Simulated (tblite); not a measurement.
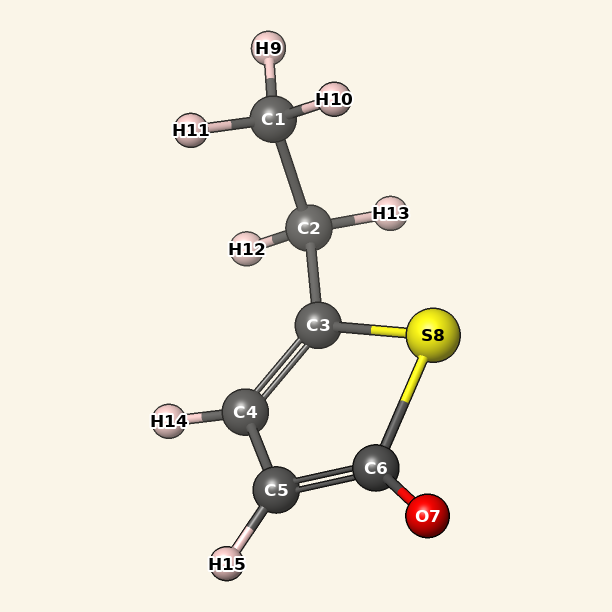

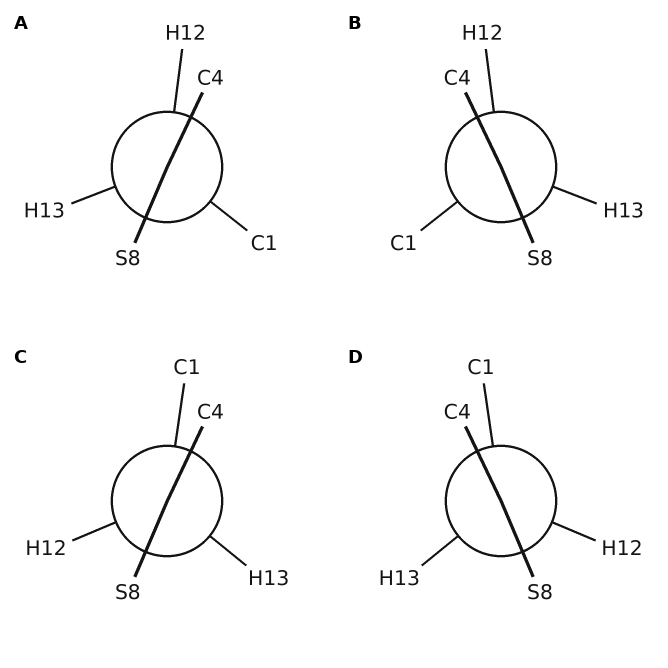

Depth is shown by fading: the farther an atom, the more it takes the colour of the background. Bonds that would overlap in a projection are set slightly apart. Charge −1, singlet. Computed geometry: GFN2-xTB optimisation. A GFN2-xTB frequency run at this geometry shows a minimum.

Which Newman projection shows the view along C3–C2, with C3 in front?

Answer. A. The torsion angle S8–C3–C2–C1 is −75°, synclinal (gauche).
